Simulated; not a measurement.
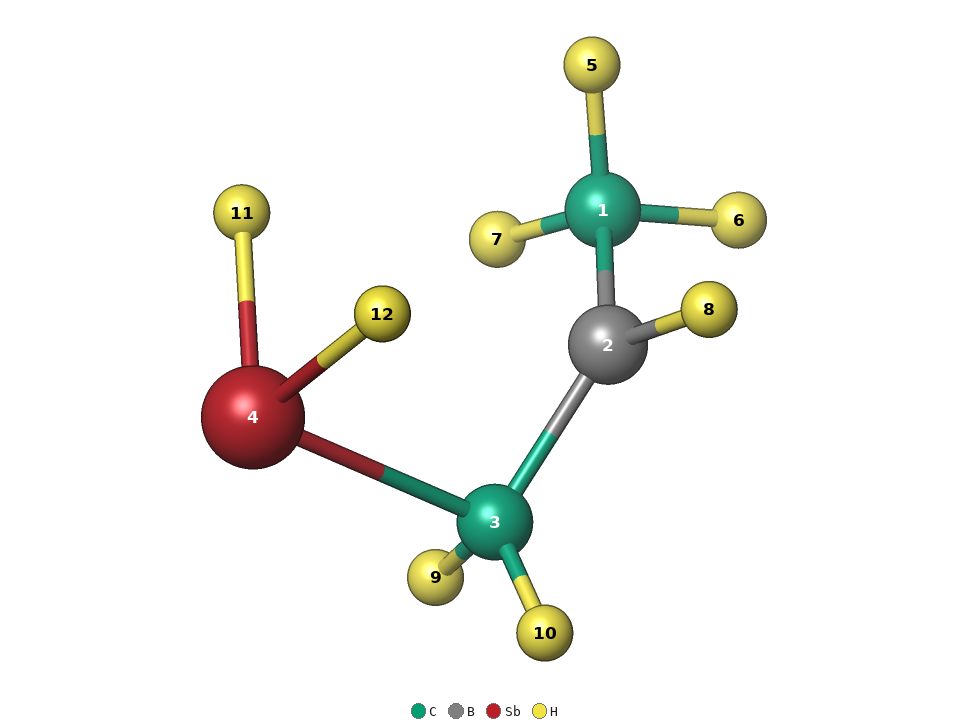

The atoms are numbered. Computed geometry: PBE-D4/def2-SVP optimisation. No frequency run is at hand to confirm it as a minimum.

What are the angles B2–C1–H5, B2–C1–H6, B2–C1–H7, C1–B2–C3, C1–B2–H8, C3–B2–H8, B2–C3–Sb4, B2–C3–H9, B2–C3–H10, Sb4–C3–H9, Sb4–C3–H10, C3–Sb4–H11, C3–Sb4–H12?

```
     angle  degrees
  B2–C1–H5    112.8
  B2–C1–H6    106.6
  B2–C1–H7    115.5
  C1–B2–C3    123.7
  C1–B2–H8    118.6
  C3–B2–H8    117.7
 B2–C3–Sb4     99.3
  B2–C3–H9    118.5
 B2–C3–H10    118.1
 Sb4–C3–H9    103.9
Sb4–C3–H10    102.4
C3–Sb4–H11     94.8
C3–Sb4–H12     94.4
```

The run behind this (12 atoms in its input) took 9 s of wall time on 4 threads of Intel Xeon Platinum 8488C. The host was shared, so the time is rough. The program was a development build.
